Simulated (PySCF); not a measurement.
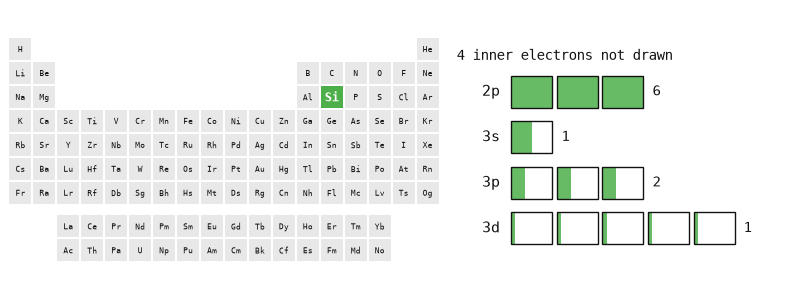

Left, the place of silicon in the periodic table; right, the outer shells of the nominal configuration: a box for each of the 2l + 1 orbitals, shaded by the share of the shell that is filled, with the electron count at the right.

**Atomic calculation for Si**

Si, configuration 1s2 2s2 2p6 3s1 3p2 3d1, multiplicity 5. Computed at this level: unrestricted M06-2X, def2-TZVPPD, non-relativistic, point nucleus (PySCF).

## Input file
```python
from pyscf import gto, scf, dft, mp, cc
import basis_set_exchange as bse
mol = gto.M(atom="Si 0 0 0", charge=0, spin=4, symmetry="D2h",
            basis=gto.basis.parse(bse.get_basis("def2-TZVPPD", elements=["Si"], fmt="nwchem")))
mf = dft.UKS(mol, xc="M062X")
mf.irrep_nelec = {'Ag': (4, 2), 'B1u': (1, 1), 'B2u': (2, 1), 'B3u': (2, 1)}
mf.kernel()
```

The script is an equivalent of what the driver set up; the driver started from orbitals of its own, so the log can be shorter than this script's would be, and it computed the properties (radii, ⟨L²⟩, response) afterwards. It held the occupations shell by shell, which the script's counts by irreducible representation don't always enforce.

## Output (extracts)
```
damping factor = 0
level_shift factor = 0
DIIS = <class 'pyscf.scf.diis.CDIIS'>
diis_start_cycle = 1
diis_space = 10
diis_damp = 0
SCF conv_tol = 1e-09
SCF conv_tol_grad = None
number electrons alpha = 9  beta = 5
XC functionals = M062X
    Y. Zhao and D. G. Truhlar.,  Theor. Chem. Acc. 120, 215 (2008)
    Y. Zhao and D. G. Truhlar.,  Theor. Chem. Acc. 120, 215 (2008)
cycle= 1 E= -288.917696324517  delta_E= -0.00488  |g|= 0.0154  |ddm|= 0.172
cycle= 2 E= -288.918397275376  delta_E= -0.000701  |g|= 0.00855  |ddm|= 0.179
cycle= 3 E= -288.919792187258  delta_E= -0.00139  |g|= 0.0109  |ddm|= 0.246
cycle= 4 E= -288.920343587614  delta_E= -0.000551  |g|= 0.0115  |ddm|= 0.0802
cycle= 5 E= -288.918913699452  delta_E= 0.00143  |g|= 0.00872  |ddm|= 0.224
cycle= 6 E= -288.917610154902  delta_E= 0.0013  |g|= 0.00739  |ddm|= 0.384
cycle= 7 E= -288.917614193699  delta_E= -4.04e-06  |g|= 0.00606  |ddm|= 0.00222
cycle= 8 E= -288.917619126086  delta_E= -4.93e-06  |g|= 0.00355  |ddm|= 0.0112
cycle= 9 E= -288.917618982433  delta_E= 1.44e-07  |g|= 0.00295  |ddm|= 0.00794
cycle= 10 E= -288.917618831642  delta_E= 1.51e-07  |g|= 0.000701  |ddm|= 0.00517
cycle= 11 E= -288.917618848601  delta_E= -1.7e-08  |g|= 0.000967  |ddm|= 0.000644
cycle= 12 E= -288.917618689219  delta_E= 1.59e-07  |g|= 0.00325  |ddm|= 0.0018
cycle= 13 E= -288.91761877944  delta_E= -9.02e-08  |g|= 0.00179  |ddm|= 0.000222
cycle= 14 E= -288.917618799838  delta_E= -2.04e-08  |g|= 0.00167  |ddm|= 0.000313
cycle= 15 E= -288.917618821214  delta_E= -2.14e-08  |g|= 0.00127  |ddm|= 5.39e-05
cycle= 16 E= -288.917618840179  delta_E= -1.9e-08  |g|= 0.000229  |ddm|= 0.000145
cycle= 17 E= -288.917618840977  delta_E= -7.99e-10  |g|= 0.00032  |ddm|= 2.96e-05
cycle= 18 E= -288.917618841857  delta_E= -8.79e-10  |g|= 0.000119  |ddm|= 7.72e-05
cycle= 19 E= -288.917618841784  delta_E= 7.25e-11  |g|= 0.000148  |ddm|= 2.12e-05
cycle= 20 E= -288.917618841944  delta_E= -1.6e-10  |g|= 9.66e-05  |ddm|= 2.05e-05
cycle= 21 E= -288.917618842017  delta_E= -7.3e-11  |g|= 3.79e-05  |ddm|= 7.95e-06
cycle= 22 E= -288.91761884203  delta_E= -1.27e-11  |g|= 1.33e-05  |ddm|= 6.39e-06
converged SCF energy = -288.91761884203  <S^2> = 6.0000663  2S+1 = 5.0000265
```

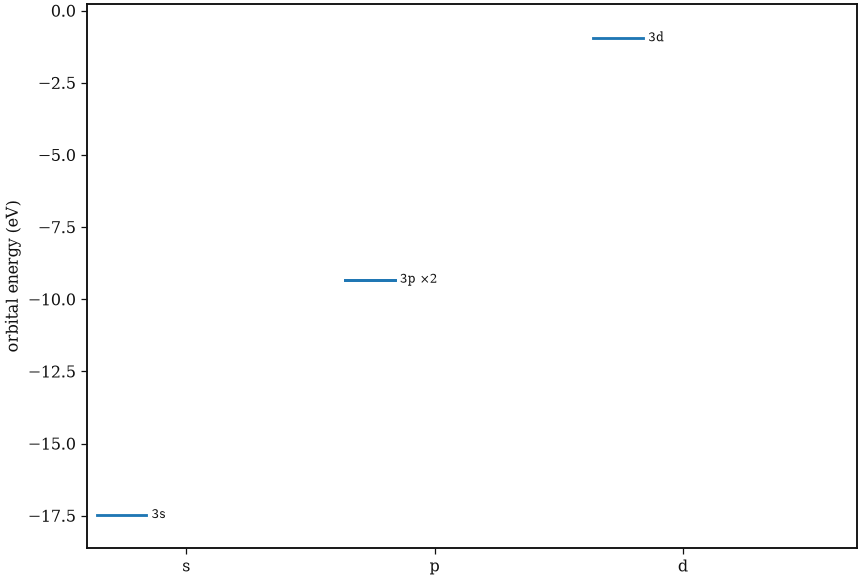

Orbital energies of the mean field, from the top down to −17.5 eV, by angular momentum, α spin at the left of each column and β at the right; ×n counts the orbitals under one label. Empty levels that the record names by l alone aren't drawn. The highest filled orbital is 3d α at −0.935 eV, the lowest empty one p α at −5.43 eV.

## Summary

```
      quantity                      value
       outcome                  converged
  total energy        −288.917619 hartree
kinetic energy         288.441601 hartree
          ⟨S²⟩                      6.000
          ⟨L²⟩                       8.00
SCF iterations                         22
      hardware  1 CPU thread, shared host
      CPU time      5 s (integrals apart)
```

## Notes

The driver held the occupations shell by shell, and empty p levels lie below the filled 3d. This is not the ground configuration of the species. ⟨L²⟩ departs from that of the intended term, so the determinant mixes terms.
